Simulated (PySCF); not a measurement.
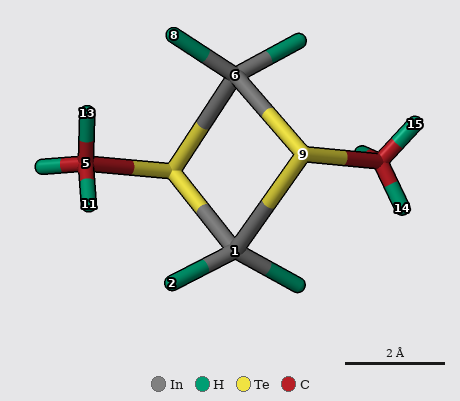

C$_{2}$H$_{10}$In$_{2}$Te$_{2}$, before the relaxation. A stick model, seen face on.

The start comes from GFN2-xTB. Its atoms were then displaced at random by about 0.03 Å.

All numbers below come from PBE0-D3(BJ)/def2-SVP geometry optimisation, gas phase in PySCF.

```xyz
16

In    1.3296   -1.1116    0.5457
H     0.8432   -2.6035    1.0922
H     2.8071   -0.4734    0.3907
Te    0.0833   -0.9329   -2.0262
C    -1.4913   -2.3602   -1.2671
In   -1.3016    1.0973   -0.4671
H    -0.8357    2.6210   -1.0354
H    -2.8517    0.5455   -0.3628
Te   -0.0028    1.0119    2.1384
C     1.4881    2.2950    1.2143
H    -1.0815   -2.8943   -0.3660
H    -1.7386   -3.0378   -1.9971
H    -2.4559   -1.7658   -0.9372
H     2.4240    2.0655    1.6133
H     1.2373    3.3036    1.4080
H     1.5120    2.2058    0.1228
```

What does the optimiser find from here?

Answer. The atom that moves furthest after the best rigid fit is H16 (0.31 Å). By element the largest moves are H 0.31 Å, Te 0.24 Å, C 0.22 Å, In 0.16 Å. Some distances before and after: In1–H3 1.617 → 1.726 Å, Te4–C5 2.257 → 2.170 Å, C5–H13 1.180 → 1.097 Å, In6–H8 1.649 → 1.727 Å. Bond angles that change, for instance: In1–Te9–C10 83.5° → 93.9°, In6–Te9–C10 84.7° → 94.3°, C5–Te4–In6 85.9° → 94.7°. Over 7 geometry steps the energy falls by 17.0 kcal/mol. The run took 3.4 min on 1 thread of Intel(R) Xeon(R) 6975P-C, with other jobs on the host.

Final geometry:

```xyz
16

In    1.3989   -1.1816    0.5672
H     0.8270   -2.6547    1.2650
H     2.9981   -0.5999    0.2758
Te   -0.1067   -1.0032   -1.8987
C    -1.5840   -2.4800   -1.3125
In   -1.4122    1.1911   -0.5333
H    -0.8681    2.6655   -1.2465
H    -2.9963    0.5716   -0.2338
Te    0.1043    1.0193    1.9263
C     1.5873    2.4701    1.3027
H    -1.1940   -3.0570   -0.4651
H    -1.7608   -3.1362   -2.1731
H    -2.5091   -1.9638   -1.0285
H     2.5354    2.2254    1.7965
H     1.2397    3.4637    1.6111
H     1.7062    2.4357    0.2133
```

The end point in the same view:

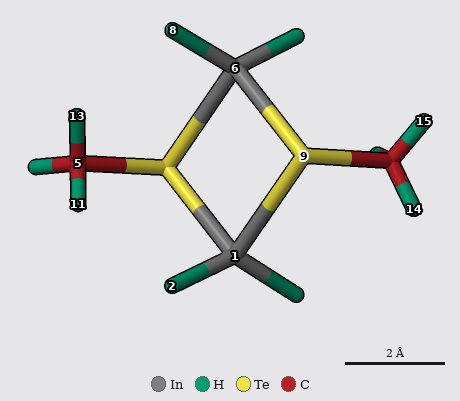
